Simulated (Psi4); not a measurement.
## Single-point calculation, with input and output: PNH$_{4}$

- system: PNH$_{4}$, SMILES N=[PH3]
- method: HF/STO-3G, RHF (Psi4 1.11)

The geometry comes from this level: GFN2-xTB.

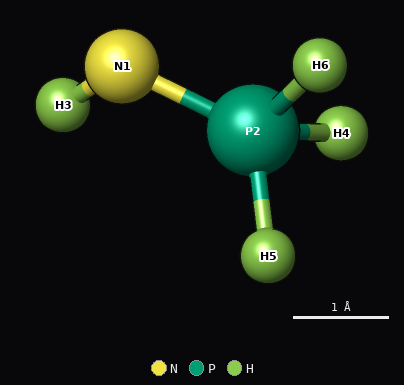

*The input geometry (ball-and-stick view, seen at a tilt; atoms are numbered from 1 in the order of the input).*

**Input file (calc.py)**
```python
import psi4

psi4.set_memory('1600 MB')
psi4.set_num_threads(1)
psi4.set_output_file('run.log', False)

molecule = psi4.geometry("""
0 1
N      0.614450    -0.712610     0.868100
P     -0.156770     0.225050    -0.081540
H      1.035260    -1.519270     0.433750
H     -1.299680    -0.179570    -0.781270
H      0.465280     0.930830    -1.118320
H     -0.658550     1.255570     0.679280
symmetry c1
no_reorient
no_com
""")

psi4.set_options({
    'basis': 'STO-3G',
    'puream': True,
    'e_convergence': 1e-09,
    'd_convergence': 1e-08,
    'scf_type': 'pk',
})

e_tot, wfn = psi4.energy("hf", return_wfn=True)
psi4.oeprop(wfn, "MAYER_INDICES", "WIBERG_LOWDIN_INDICES", "QUADRUPOLE", title="HF")
print(f'total energy {e_tot:.8f} hartree = {e_tot * 27.211386:.5f} eV')
for k, v in sorted(psi4.core.scalar_variables().items()):
    print(f'{k:45s} {v:18.10f}')
```

Run on 1 thread of INTEL XEON PLATINUM @ 2.10GHz (Emerald Rapids), 24 GiB of memory available, shared host.

Command:
```bash
python calc.py
```

**What the program printed**
```
h
    h
    h

    -----------------------------------------------------------------------

    Memory:     1.5 GiB
    Threads:    1
                ecpint, einsums, f̶o̶r̶t̶e̶, gauxc, gcp, g̶d̶m̶a̶, geometric, g̶p̶u̶_̶d̶f̶c̶c̶,
                i̶n̶t̶e̶g̶r̶a̶t̶o̶r̶x̶x̶, i̶p̶i̶, libefp, m̶d̶i̶, m̶p̶2̶d̶, m̶r̶c̶c̶, ooo,
                o̶p̶e̶n̶f̶e̶r̶m̶i̶o̶n̶p̶s̶i̶4̶, pcmsolver, p̶s̶i̶4̶f̶o̶c̶k̶c̶i̶, p̶s̶i̶x̶a̶s̶,
                p̶y̶e̶i̶n̶s̶u̶m̶s̶, r̶e̶s̶p̶, s̶i̶m̶i̶n̶t̶, s̶n̶s̶m̶p̶2̶,
                v̶2̶r̶d̶m̶_̶c̶a̶s̶s̶c̶f̶

   => Loading Basis Set <=

    Name: STO-3G
    Role: ORBITAL
    Keyword: BASIS

         ---------------------------------------------------------
                                   SCF
                              RHF Reference
                        1 Threads,   1525 MiB Core
         ---------------------------------------------------------

  ==> Geometry <==

    Molecular point group: c1
    Full point group: C1

    Geometry (in Angstrom), charge = 0, multiplicity = 1:

       Center              X                  Y                   Z               Mass
    ------------   -----------------  -----------------  -----------------  -----------------
         N            0.614450000000    -0.712610000000     0.868100000000    14.003074004430
         P           -0.156770000000     0.225050000000    -0.081540000000    30.973761998420
         H            1.035260000000    -1.519270000000     0.433750000000     1.007825032230
         H           -1.299680000000    -0.179570000000    -0.781270000000     1.007825032230
         H            0.465280000000     0.930830000000    -1.118320000000     1.007825032230
         H           -0.658550000000     1.255570000000     0.679280000000     1.007825032230

  Running in c1 symmetry.

  Rotational constants: A =      2.91677  B =      0.51483  C =      0.49542 [cm^-1]
  Rotational constants: A =  87442.43376  B =  15434.29801  C =  14852.34432 [MHz]
  Nuclear repulsion =   66.191009531758780

  Charge       = 0
  Multiplicity = 1
  Electrons    = 26
  Nalpha       = 13
  Nbeta        = 13

  ==> Algorithm <==

  SCF Algorithm Type is PK.
  DIIS enabled.
  MOM disabled.
  Fractional occupation disabled.
  Guess Type is SAD.
  Energy threshold   = 1.00e-09
  Density threshold  = 1.00e-08
  Integral threshold = 1.00e-12

  ==> Primary Basis <==

  Basis Set: STO-3G
    Blend: STO-3G
    Number of shells: 12
    Number of basis functions: 18
    Number of Cartesian functions: 18
    Spherical Harmonics?: true
    Max angular momentum: 1

  ==> Integral Setup <==

  Using in-core PK algorithm.
   Calculation information:
      Number of atoms:                   6
      Number of AO shells:              12
      Number of primitives:             36
      Number of atomic orbitals:        18
      Number of basis functions:        18

      Integral cutoff                 1.00e-12
      Number of threads:                 1

  Performing in-core PK
  Using 29412 doubles for integral storage.
  We computed 3003 shell quartets total.
  Whereas there are 3081 unique shell quartets.

  ==> DiskJK: Disk-Based J/K Matrices <==

    J tasked:                  Yes
    K tasked:                  Yes
    wK tasked:                  No
    Memory [MiB]:             1144
    Schwarz Cutoff:          1E-12

  Minimum eigenvalue in the overlap matrix is 2.5658115096E-01.
  Reciprocal condition number of the overlap matrix is 1.2310388068E-01.
    Using symmetric orthogonalization.

  ==> Pre-Iterations <==

  SCF Guess: Superposition of Atomic Densities via on-the-fly atomic UHF (no occupation information).

   -------------------------
    Irrep   Nso     Nmo
   -------------------------
     A         18      18
   -------------------------
    Total      18      18
   -------------------------

  ==> Iterations <==

                        Total Energy        Delta E     RMS |[F,P]|

   @RHF iter SAD:  -391.46887978128871   -3.91469e+02   0.00000e+00
   @RHF iter   1:  -392.68767240058793   -1.21879e+00   2.07862e-02 ADIIS/DIIS
   @RHF iter   2:  -392.77831249380125   -9.06401e-02   9.96427e-03 ADIIS/DIIS
   @RHF iter   3:  -392.80088495402561   -2.25725e-02   1.54913e-03 ADIIS/DIIS
   @RHF iter   4:  -392.80202135977129   -1.13641e-03   3.51194e-04 ADIIS/DIIS
   @RHF iter   5:  -392.80211475215265   -9.33924e-05   8.32937e-05 DIIS
   @RHF iter   6:  -392.80212001588285   -5.26373e-06   1.62640e-05 DIIS
   @RHF iter   7:  -392.80212019823927   -1.82356e-07   3.56598e-06 DIIS
   @RHF iter   8:  -392.80212020590568   -7.66642e-09   3.99053e-07 DIIS
   @RHF iter   9:  -392.80212020597918   -7.34985e-11   5.66766e-08 DIIS
   @RHF iter  10:  -392.80212020598117   -1.98952e-12   9.18488e-09 DIIS
  Energy and wave function converged.

  ==> Post-Iterations <==

    Orbital Energies [Eh]
    ---------------------

    Doubly Occupied:

       1A    -79.134800     2A    -15.091353     3A     -7.423119
       4A     -5.251804     5A     -5.250285     6A     -5.249809
       7A     -1.039901     8A     -0.812592     9A     -0.571322
      10A     -0.546898    11A     -0.477605    12A     -0.250681
      13A     -0.211205

    Virtual:

      14A      0.445529    15A      0.476580    16A      0.494279
      17A      0.649656    18A      0.857131

    Final Occupation by Irrep:
              A
    DOCC [    13 ]
    NA   [    13 ]
    NB   [    13 ]

  @RHF Final Energy:  -392.80212020598117

   => Energetics <=

    Nuclear Repulsion Energy =             66.1910095317587803
    One-Electron Energy =                -675.3635140278227027
    Two-Electron Energy =                 216.3703842900826544
    Total Energy =                       -392.8021202059812254

Computation Completed

Properties will be evaluated at   0.000000,   0.000000,   0.000000 [a0]

Properties computed using the SCF density matrix

 Multipole Moments:

 ------------------------------------------------------------------------------------
     Multipole            Electronic (a.u.)      Nuclear  (a.u.)        Total (a.u.)
 ------------------------------------------------------------------------------------

 L = 1.  Multiply by 2.5417464519 to convert [e a0] to [Debye]
 Dipole X            :         -3.4634425            2.8193013           -0.6441412
 Dipole Y            :          2.7829856           -2.1258663            0.6571193
 Dipole Z            :         -8.8812994            7.6855917           -1.1957076
 Magnitude           :                                                    1.5087877

 ------------------------------------------------------------------------------------

	total time  =          0 seconds =       0.00 minutes

Properties will be evaluated at   0.000000,   0.000000,   0.000000 [a0]

Properties computed using the HF density matrix

 Multipole Moments:

 ------------------------------------------------------------------------------------
     Multipole            Electronic (a.u.)      Nuclear  (a.u.)        Total (a.u.)
 ------------------------------------------------------------------------------------

 L = 1.  Multiply by 2.5417464519 to convert [e a0] to [Debye]
 Dipole X            :         -3.4634425            2.8193013           -0.6441412
 Dipole Y            :          2.7829856           -2.1258663            0.6571193
 Dipole Z            :         -8.8812994            7.6855917           -1.1957076
 Magnitude           :                                                    1.5087877

 L = 2.  Multiply by 1.3450342976 to convert [e a0^2] to [Debye ang]
 Quadrupole XX       :        -37.5059798           22.9355176          -14.5704621
 Quadrupole XY       :         19.0151420          -19.0247543           -0.0096123
 Quadrupole XZ       :        -17.4001964           15.7924876           -1.6077087
 Quadrupole YY       :        -46.1900769           32.4885867          -13.7014902
 Quadrupole YZ       :         20.7521722          -18.9707418            1.7814303
 Quadrupole ZZ       :        -44.9680468           28.1596234          -16.8084235
 Traceless XX        :          5.3820547           -4.9257249            0.4563298
 Traceless YY        :         -3.3020424            4.6273441            1.3253017
 Traceless ZZ        :         -2.0800123            0.2983808           -1.7816315

 ------------------------------------------------------------------------------------

  Mayer Bond Indices:

  Irrep: 1 Size: 6 x 6

                 1                   2                   3                   4                   5

    1     0.00000000000000     1.26750252617208     0.95140290211930     0.11166905073827     0.11187195826785
    2     1.26750252617208     0.00000000000000     0.02298347654637     0.83068015874501     0.83039594467747
    3     0.95140290211930     0.02298347654637     0.00000000000000     0.00073108568479     0.00070483265237
    4     0.11166905073827     0.83068015874501     0.00073108568479     0.00000000000000     0.02868722989358
    5     0.11187195826785     0.83039594467747     0.00070483265237     0.02868722989358     0.00000000000000
    6     0.03771040929566     0.90719718429939     0.01590939026583     0.01778431234179     0.01785606107989

                 6

    1     0.03771040929566
    2     0.90719718429939
    3     0.01590939026583
    4     0.01778431234179
    5     0.01785606107989
    6     0.00000000000000

  Atomic Valences:

 #  #
 Irrep: 1
      1:    2.480156846593157
      2:    3.858759290440320
      3:    0.991731687268660
      4:    0.989551837403441
      5:    0.989516026571158
      6:    0.996457357282555

  Wiberg Bond Indices using Orthogonal Lowdin Orbitals:

  Irrep: 1 Size: 6 x 6

                 1                   2                   3                   4                   5

    1     0.00000000000000     1.29876576840639     0.97493594849144     0.10346609770333     0.10366817486677
    2     1.29876576840639     0.00000000000000     0.00664922333795     0.85505914415312     0.85477977913779
    3     0.97493594849144     0.00664922333795     0.00000000000000     0.00052421571036     0.00050333963543
    4     0.10346609770333     0.85505914415312     0.00052421571036     0.00000000000000     0.01521772009847
    5     0.10366817486677     0.85477977913779     0.00050333963543     0.01521772009847     0.00000000000000
    6     0.03449453287575     0.92670967048618     0.01461351372275     0.00774728507127     0.00779365375716

                 6

    1     0.03449453287575
    2     0.92670967048618
    3     0.01461351372275
    4     0.00774728507127
    5     0.00779365375716
    6     0.00000000000000

  Atomic Valences:

 #  #
 Irrep: 1
      1:    2.515330522343675
      2:    3.941963585521429
      3:    0.997226240897931
      4:    0.982014462736546
      5:    0.981962667495616
      6:    0.991358655913099
```

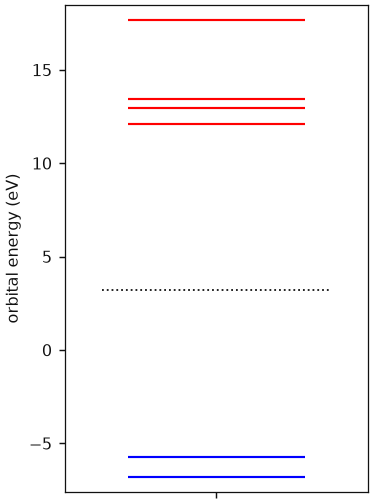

*Orbital energies near the frontier; the dotted line parts filled from empty levels, and levels within 0.02 eV of each other stand side by side.*

Highest filled −5.75 eV, lowest empty 12.12 eV, 17.87 eV apart.

**Results in brief**

- outcome: converged
- total energy: −392.802120 hartree
- basis functions: 18
- HOMO: −5.75 eV
- LUMO: 12.12 eV
- dipole moment: 3.83 D
- wall time: 1.4 s
- peak memory: 0.18 GiB
